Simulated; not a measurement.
# W5S10 sheet: levels of theory, part 2 of 2

Aim: for W5S10 sheet, compare levels of theory; the runs are relaxing the atoms and single point.

DFT PBE+D3(BJ), scalar-relativistic, plane waves, PAW, and further levels as typed in the inputs. Earlier steps stand in the parts before.

### Step 5. Single point: r2SCAN

It takes the final geometry of step 2.

The input, input.yaml:

```yaml
crystal:
  lattice:
    - [3.153, 0.0, 0.0]
    - [-1.5765, 2.7305780981, 0.0]
    - [0.0, 0.0, 79.360000005]
  atoms:
    - { symbol: S, position: [0.6666666667, 0.3333333333, 0.1154295022] }
    - { symbol: W, position: [0.3333333333, 0.6666666667, 0.1353117869] }
    - { symbol: S, position: [0.6666666667, 0.3333333333, 0.1551691851] }
    - { symbol: S, position: [0.3333333333, 0.6666666667, 0.1920579013] }
    - { symbol: W, position: [0.6666666667, 0.3333333333, 0.2119066259] }
    - { symbol: S, position: [0.3333333333, 0.6666666667, 0.2317546131] }
    - { symbol: S, position: [0.6666666667, 0.3333333333, 0.2685847996] }
    - { symbol: W, position: [0.3333333333, 0.6666666667, 0.2884324597] }
    - { symbol: S, position: [0.6666666667, 0.3333333333, 0.3082801197] }
    - { symbol: S, position: [0.3333333333, 0.6666666667, 0.3451103063] }
    - { symbol: W, position: [0.6666666667, 0.3333333333, 0.3649582934] }
    - { symbol: S, position: [0.3333333333, 0.6666666667, 0.384807018] }
    - { symbol: S, position: [0.6666666667, 0.3333333333, 0.4216957342] }
    - { symbol: W, position: [0.3333333333, 0.6666666667, 0.4415531324] }
    - { symbol: S, position: [0.6666666667, 0.3333333333, 0.4614354171] }
  periodic: [true, true, false]
scf:
  occupations: { method: gaussian, width: 0.02 }
  n_extra_bands: 8
output:
  eigenvalues: true
  write_density: true
  write_potential: true
  elf: true
  volumetric_format: npy
kpoints:
  mp_grid: { grid: [10, 10, 1] }
hamiltonian:
  xc: r2scan
```

Run with:

```console
$ dft run input.yaml --threads 8 --pin off --max-ram 32768MiB --backend cpu --events-out ev --progress --plain --runs-dir out
```

The program printed:

```text
Warning: RAYON_NUM_THREADS=8 ignored (pool sized by the plan → 8); use --threads N
scf.n_extra_bands = 8 over 65 filled bands (N_el = 130.0): the run solves 73 bands
Engine: dft, x86_64-unknown-linux-gnu
Pseudopotentials: kind: paw
Pseudopotential: S, paw, valence charge 6, recommended cutoff 500 eV (meta_gga), S.paw
Pseudopotential: W, paw, valence charge 14, recommended cutoff 500 eV (meta_gga), W.paw
Functional definition: r2SCAN
  parameter k0 = 0.174
  parameter k1 = 0.065
  parameter a1 = 4.9479
  exchange = r2scan_x(k0 = k0, k1 = k1, a1 = a1)
  correlation = r2scan_c
Crystal: 15 atoms, lattice volume = 683.251 Å³
Basis set: ecut = 500 eV, 17221 PW (Γ), exchange–correlation on 96×96×2400 points (64 copies of the dense FFT grid, shifted against one another)
Bands: 73, of which v1, the nominal top of the filled ones, is band 65 counted from 1 (64 counted from 0)
Symmetry: 12 space group operations
Space group: P-6m2 (ITA 187), of the structure as read, at distance tolerance 8.8e-5 Å
k-points: 14 of 100 (time reversal used)
Non-local potential: S, projectors of the file, l = 0: 2, l = 1: 2, l = 2: 2
Non-local potential: W, projectors of the file, l = 0: 3, l = 1: 2, l = 2: 2, l = 3: 1
PAW form: soft (Blöchl's): semilocal exchange-correlation on the pseudo side does not see the compensation charge
PAW frozen core: S, regenerated for the run's functional (the file was generated under x = pbe(κ = 0.804, μ = 0.2195149727645171), c = pbe(β = 0.06672455060314922))
PAW frozen core: W, regenerated for the run's functional (the file was generated under x = pbe(κ = 0.804, μ = 0.2195149727645171), c = pbe(β = 0.06672455060314922))
PAW one-centre angular grid: S, 302 points (default); XC on 160 Gauss nodes
PAW one-centre angular grid: W, 590 points (default); XC on 160 Gauss nodes
Initial density: superposition of atomic densities (neutral atoms: chi_scale 0, normalization atom), corrected by the library's trained network
Initial wavefunctions: pseudopotential atomic-orbital guess
Functional: x = r2scan, c = r2scan; τ floored in thin density (d = 2e-4 eV/Å³)
SCF iter   1: F=—  HF=-61057.640015 eV  |F-HF|=—  |Δ(HF+E_count)|=         —  Δρ=4.98e-3  dr2=1.41e-1  dr2_τ=4.20e-1  ethr=1.77e-3  ⟨swp⟩=12.1  Hψ=6679  notcnv=0
preconditioner: auto → Resta (q_TF=auto, 2.069 Å⁻¹)  ε∞=3.5  [insulator: Δε(μ)=1.135 eV  Ē_g=8.462 eV  σ=0.020 eV  W_gap=1.00  n_scr=52 (ndim 8)  ℏωp=13.5 eV  f_vac=0.610  D(μ)=0.00/eV (n_scr^D=0)  ε∞_Penn≈3.5  vacuum switching on, ρ_ref=5.2e-3 e/Å³]
SCF iter   2: F=—  HF=-61058.009662 eV  |F-HF|=—  |Δ(HF+E_count)|=   3.70e-1  Δρ=3.12e-3  dr2=7.72e-2  dr2_τ=7.46e-3  ethr=1.09e-4  ⟨swp⟩=4.4  Hψ=2945  notcnv=0  defer=27
SCF iter   3: F=—  HF=-61058.013609 eV  |F-HF|=—  |Δ(HF+E_count)|=   3.95e-3  Δρ=1.95e-3  dr2=1.08e-2  dr2_τ=1.33e-3  ethr=5.94e-5  ⟨swp⟩=4.9  Hψ=2088  notcnv=0  defer=31
SCF iter   4: F=—  HF=-61058.026582 eV  |F-HF|=—  |Δ(HF+E_count)|=   1.30e-2  Δρ=4.57e-4  dr2=3.09e-3  dr2_τ=2.29e-4  ethr=8.32e-6  ⟨swp⟩=4.9  Hψ=2955  notcnv=0  defer=27
SCF iter   5: F=—  HF=-61058.026631 eV  |F-HF|=—  |Δ(HF+E_count)|=   4.86e-5  Δρ=1.28e-4  dr2=7.43e-4  dr2_τ=2.14e-5  ethr=2.38e-6  ⟨swp⟩=3.2  Hψ=2169  notcnv=0  defer=30
SCF iter   6: F=—  HF=-61058.026619 eV  |F-HF|=—  |Δ(HF+E_count)|=   1.18e-5  Δρ=5.24e-5  dr2=3.63e-5  dr2_τ=1.20e-6  ethr=5.71e-7  ⟨swp⟩=2.9  Hψ=1798  notcnv=0  defer=30
SCF iter   7: F=—  HF=-61058.026345 eV  |F-HF|=—  |Δ(HF+E_count)|=   2.74e-4  Δρ=1.82e-5  dr2=1.30e-5  dr2_τ=3.45e-7  ethr=2.79e-8  ⟨swp⟩=3.6  Hψ=2558  notcnv=0  defer=30
SCF iter   8: F=—  HF=-61058.026347 eV  |F-HF|=—  |Δ(HF+E_count)|=   2.27e-6  Δρ=1.03e-5  dr2=2.74e-6  dr2_τ=9.23e-8  ethr=9.96e-9  ⟨swp⟩=3.2  Hψ=1971  notcnv=0  defer=30
SCF iter   9: F=—  HF=-61058.026348 eV  |F-HF|=—  |Δ(HF+E_count)|=   8.42e-7  Δρ=4.13e-6  dr2=2.53e-7  dr2_τ=6.97e-9  ethr=2.11e-9  ⟨swp⟩=3.2  Hψ=2023  notcnv=0  defer=30
SCF iter  10: F=-61058.026348 eV  HF=-61058.026348 eV  |F-HF|=1.37e-9  |Δ(HF+E_count)|=   3.52e-7  Δρ=1.54e-6  dr2=5.44e-8  dr2_τ=3.32e-9  ethr=7.69e-11  ⟨swp⟩=14.2  Hψ=4030  notcnv=0
SCF 1 converged in 10 iterations: F = -61058.026348 eV  dr2 = 5.44e-8
WARN: The output density's exchange-correlation potential varies sharply where the density is thin. Do not read a vacuum level from v_tot or v_xc, or from such a field of the output density. On a cell that repeats whose density bears no net charge and no dipole along the vacuum's axis use v_es (v_loc + v_h of the components); under efield.dipole_correction with no amplitude use v_es + v_field, which holds any external_charges[].barrier, or the levels of the report's work_function block, which leave it out; under a non-zero efield.amplitude the vacuum is tilted and has no level; on a cell that repeats and bears such a dipole with no correction it is tilted too, and efield.dipole_correction with no amplitude gives each side of its ramp a level where efield: is served; in a cell that repeats whose density bears a net charge (total_charge, or a fill off its count) it is curved and has none; of a slab under crystal.periodic whose density bears no net charge use v_es, which has a level on each side, short of where the two are joined; of another it falls or rises all the way out and has none; of a slab beside external_charges read slab_vacuum_level instead, which it has where they leave it neutral. The grid or the basis barely resolves most such structure, and the values can differ between equally converged runs; as a rule a tighter scf.convergence.dr2_threshold does not remove it. Where the density itself ripples (under the LDA too) a higher basis.ecutwfc lessens it. The files hold the spikes' plane waves up to the density's cutoff. Files: v_tot_of_output_density and the like, and their columns of v_z.tsv (output.write_potential); v_xc_of_output_density and the like, and their columns of v_comp_z.tsv (output.write_potential_components). Measured: with its Gaussian average of σ = 0.25 Å subtracted twice, the exchange-correlation potential is over 0.1 eV at 47900 of the grid points where the equally averaged density (valence and model cores) is under 1e-3 e/Å³, and 0.409 eV at the most among them, at an averaged density of 1.1e-9 e/Å³. The input density's (outcome.potential() and, of a run that writes arrays, v_tot and v_xc) is over 0.1 eV, so measured, at 532 points of its own thin density, 0.299 eV at the most. See output.write_potential in the manual, Limitations
SCF converged after 10 iterations
Free energy (F): -61058.026348 eV
Harris-Foulkes:  -61058.026348 eV  (|F-HF|=1.37e-9)
Internal energy: -61058.026348 eV  (E = F + TS)
E sigma→0 (E₀):  -61058.026348 eV
Fermi energy:    -4.639194 eV
--- Per-component energies (eV) ---
  E_band       = -3220.871739
  E_kinetic    = 3336.984153
  E_local      = -1753981.944189  (includes V_loc(G=0)·N_el)
  E_nonlocal   = 289.031960
  E_hartree    = 874997.059833
  E_xc         = -2168.361229
  E_vxc        = -2252.257577  (∫ρ·V_xc dr)
  E_paw        = -49061.097786  (= ΣΔE_a)
  E_vpaw       = -718.059031  (= ΣTr[D̂ρ^β])
  E_aug_tail   = -0.000238  (compensation charges beyond the density's cutoff)
  E_vtau       = 111.356193  (kinetic-family band-sum trace: ∫τ·v_τ [+ j·A + Jᵃ·Aᵃ] dr)
  E_ewald      = 865534.338560
  E_core_change = -4.037411  (= ΣΔE_core)
  E_smearing   = -0.000000  (= −TS)
  E_closure    = -0.000000  (closes the sum)
  Σ components = -61058.026348   (vs F -61058.026348, Δ=0.00e0)
--- Band table (eV; the first three rows and the last of 14) ---
  k-point 0: bands = ["-81.7463", "-81.7463", "-81.7462", "-81.7443", "-81.7443", "-45.4007", "-45.4006", "-45.4006", "-45.3972", "-45.3972", "-45.2111", "-45.2111", "-45.2111", "-45.2111", "-45.2111", "-45.2111", "-45.2072", "-45.2072", "-45.2072", "-45.2072", "-21.6082", "-21.5529", "-21.4776", "-21.4035", "-21.3539", "-20.0068", "-19.8931", "-19.7546", "-19.6290", "-19.5431", "-13.1853", "-12.9776", "-12.6822", "-12.3633", "-12.1094", "-9.2067", "-8.8735", "-8.8735", "-8.8669", "-8.8669", "-8.8598", "-8.8598", "-8.8429", "-8.8429", "-8.8428", "-8.8428", "-8.8048", "-8.2641", "-7.6685", "-7.6026", "-7.6026", "-7.5837", "-7.5837", "-7.5611", "-7.5611", "-7.5424", "-7.5424", "-7.5369", "-7.5369", "-7.0857", "-6.3896", "-5.9803", "-5.6239", "-5.3728", "-5.2263", "-2.7915", "-2.7915", "-2.7890", "-2.7890", "-2.7779", "-2.7779", "-2.7757", "-2.7757"]
  k-point 1: bands = ["-81.7442", "-81.7442", "-81.7442", "-81.7422", "-81.7422", "-45.3936", "-45.3936", "-45.3935", "-45.3902", "-45.3902", "-45.2494", "-45.2494", "-45.2494", "-45.2454", "-45.2454", "-45.2199", "-45.2199", "-45.2199", "-45.2160", "-45.2160", "-21.4320", "-21.3770", "-21.3020", "-21.2277", "-21.1779", "-19.9307", "-19.8204", "-19.6874", "-19.5678", "-19.4866", "-12.9764", "-12.7729", "-12.4808", "-12.1613", "-11.9030", "-9.4676", "-9.3177", "-9.3067", "-9.2940", "-9.2768", "-9.2760", "-9.1192", "-8.7160", "-8.7091", "-8.6996", "-8.6883", "-8.6723", "-8.6716", "-8.4028", "-8.2507", "-7.8746", "-7.8536", "-7.8288", "-7.8086", "-7.8018", "-7.5472", "-7.5106", "-7.4158", "-7.2004", "-6.8524", "-6.3942", "-6.0700", "-5.8158", "-5.6538", "-5.5685", "-3.0322", "-3.0123", "-2.9695", "-2.9364", "-2.9201", "-2.8873", "-2.8779", "-2.8654"]
  k-point 2: bands = ["-81.7389", "-81.7389", "-81.7388", "-81.7369", "-81.7369", "-45.3750", "-45.3750", "-45.3749", "-45.3716", "-45.3716", "-45.3485", "-45.3485", "-45.3485", "-45.3444", "-45.3444", "-45.2430", "-45.2430", "-45.2430", "-45.2390", "-45.2390", "-20.9397", "-20.8866", "-20.8135", "-20.7401", "-20.6903", "-19.7181", "-19.6186", "-19.5020", "-19.3998", "-19.3320", "-12.4403", "-12.2555", "-11.9846", "-11.6772", "-11.4176", "-10.2741", "-10.2525", "-10.2242", "-10.1981", "-10.1620", "-10.0231", "-9.7535", "-9.4950", "-9.3239", "-9.2432", "-8.4569", "-8.4376", "-8.4113", "-8.3845", "-8.3705", "-8.2753", "-8.2533", "-8.2336", "-8.2192", "-8.2168", "-7.7830", "-7.6976", "-7.5356", "-7.2993", "-7.0467", "-6.6049", "-6.5098", "-6.4445", "-6.4212", "-6.4198", "-3.6548", "-3.5348", "-3.3518", "-3.2171", "-3.1622", "-3.1471", "-3.0880", "-3.0142"]
  k-point 13: bands = ["-81.7226", "-81.7226", "-81.7225", "-81.7206", "-81.7206", "-45.5198", "-45.5198", "-45.5198", "-45.5154", "-45.5154", "-45.4377", "-45.4377", "-45.4377", "-45.4335", "-45.4335", "-45.3180", "-45.3180", "-45.3180", "-45.3148", "-45.3148", "-18.9291", "-18.9158", "-18.8970", "-18.8744", "-18.8636", "-18.8211", "-18.8005", "-18.7834", "-18.7687", "-18.7675", "-11.9927", "-11.9565", "-11.9089", "-11.8635", "-11.8217", "-11.8034", "-11.7713", "-11.7538", "-11.7251", "-11.7239", "-10.4644", "-10.4625", "-10.4513", "-10.4203", "-10.4181", "-10.1725", "-10.1568", "-10.0976", "-10.0222", "-9.8204", "-9.6891", "-9.4558", "-9.3769", "-9.2677", "-9.2483", "-8.4686", "-8.4380", "-8.4085", "-8.2742", "-8.1532", "-6.1720", "-6.1274", "-6.0684", "-6.0116", "-5.9730", "-3.6703", "-3.6568", "-3.6411", "-3.6271", "-3.6221", "-2.9720", "-2.7512", "-2.4461"]
```

It took 15 s on 8 threads of Intel Xeon 6975P-C (Granite Rapids), shared host; peak memory 3.9 GiB.

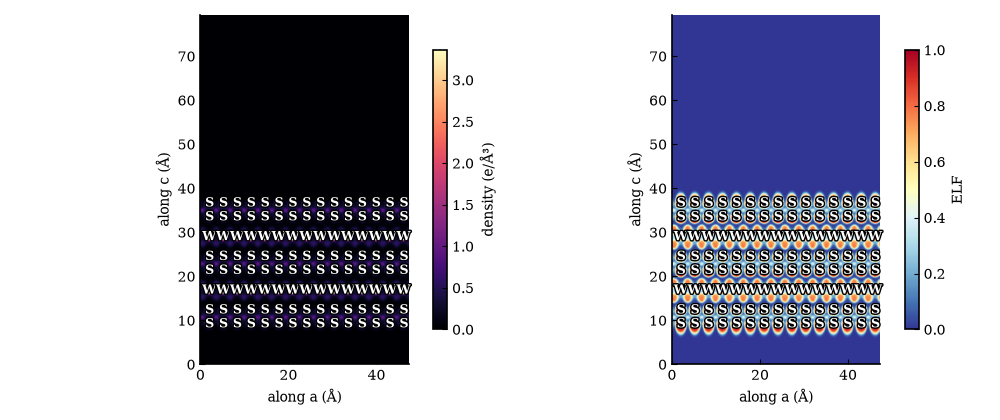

Density (left) and ELF (right) in a lattice plane of the grid's cell (edges 3.15 and 79.36 Å, at 0.333 of the third edge), which holds S and W. Only atoms in the plane are labelled; the density scale stops at 3.36 e/Å³. Both are smooth fields of the valence electrons: close to the nuclei they are not physical.

Maxima of ELF outside the ion cores: 0.96 beside S, off the lines to its neighbours, 0.9 Å from S; 0.87 on the S–W line, 0.8 Å from S; 0.57 between the atoms, 1.8 Å from W.

### Step 6. Single point: HSE06, mesh 6×6×1

It takes the final geometry of step 2.

Changes to input.yaml since step 5:

```diff
@@ -27,9 +27,5 @@
   eigenvalues: true
-  write_density: true
-  write_potential: true
-  elf: true
-  volumetric_format: npy
 kpoints:
-  mp_grid: { grid: [10, 10, 1] }
+  mp_grid: { grid: [6, 6, 1] }
 hamiltonian:
-  xc: r2scan
+  xc: hse06
```

Run with:

```console
$ dft run input.yaml --threads 8 --pin off --max-ram 32768MiB --backend cpu --events-out ev --progress --plain --runs-dir out
```

The program printed (excerpt; [...] marks lines left out):

```text
Warning: RAYON_NUM_THREADS=8 ignored (pool sized by the plan → 8); use --threads N
scf.n_extra_bands = 8 over 65 filled bands (N_el = 130.0): the run solves 73 bands
[...]
[... 3 set-up lines as earlier in the session ...]
Functional definition: HSE06
[...]
Crystal: 15 atoms, lattice volume = 683.251 Å³
Basis set: ecut = 420 eV, 13225 PW (Γ)
Bands: 73, of which v1, the nominal top of the filled ones, is band 65 counted from 1 (64 counted from 0)
[... 2 set-up lines as earlier in the session ...]
k-points: 7 of 36 (time reversal used)
[...]
SCF iter   1: F=—  HF=-60956.778941 eV  |F-HF|=—  |Δ(HF+E_count)|=         —  Δρ=3.81e-3  dr2=1.11e-1  ethr=1.77e-3  ⟨swp⟩=9.4  Hψ=2639  notcnv=0
[...]
Frozen-core exchange: fock
[...]
SCF 2 stopped early in 11 iterations: F = -60967.078950 eV  dr2 = 1.29e-5
hybrid outer 1: dexx = +4.774e-2 eV, tail = 9.15e-5 eV
[...]
Frozen-core exchange: fock
[...]
SCF iter   6: F=-60967.079006 eV  HF=-60967.079006 eV  |F-HF|=3.66e-8  |Δ(HF+E_count)|=   2.80e-7  Δρ=2.09e-6  dr2=4.51e-8  ethr=2.48e-11  ⟨swp⟩=6.3  Hψ=1537  notcnv=0  defer=13
[...]
hybrid outer 2: dexx = +2.900e-5 eV, tail = 1.28e-7 eV, Δε = 3.36e-3 eV (about 1.13e-4 eV left of the loop's levels)
hybrid SCF converged: 2 outer / 17 inner (+9 warm-up), last move |dexx| = 2.90e-5 eV, tail = 1.28e-7 eV
Stability not checked: this state was not tested for a lower state beside it, because the functional holds exact exchange (a hybrid, or Hartree-Fock), whose exchange loop this test does not read (fock_operator; see scf.lower_state_search)
Free energy (F): -60967.079006 eV
Frozen-core exchange: fock
[...]
E sigma→0 (E₀):  -60967.079006 eV
Fermi energy:    -4.674208 eV
[...]
--- Band table (eV; the first three rows and the last of 7) ---
[...]
  the weakly bound empty levels are not read free of the cell's end (exact_exchange)
```

It took 91 s on 8 threads of Intel Xeon 6975P-C (Granite Rapids), shared host; peak memory 14 GiB.

### Step 7. Results

What follows sums up all 2 parts.

| step | level | k mesh | energy (eV) | gap on the mesh (eV) | time |
| --- | --- | --- | --- | --- | --- |
| 2 | PBE+D3(BJ) | 10×10×1 | -60962.980 | 1.06 | 36 s |
| 3 | LDA | 10×10×1 | -59358.253 | 0.99 | 6.7 s |
| 4 | PBE | 10×10×1 | -60956.845 | 1.06 | 6.1 s |
| 5 | r2SCAN | 10×10×1 | -61058.026 | 1.17 | 15 s |
| 6 | HSE06 | 6×6×1 | -60967.079 | 1.52 | 91 s |

Totals of different systems or levels have different zeros; only balanced differences at one level mean anything.

In words: These runs have no spin-orbit coupling; with W it would split and shift bands.
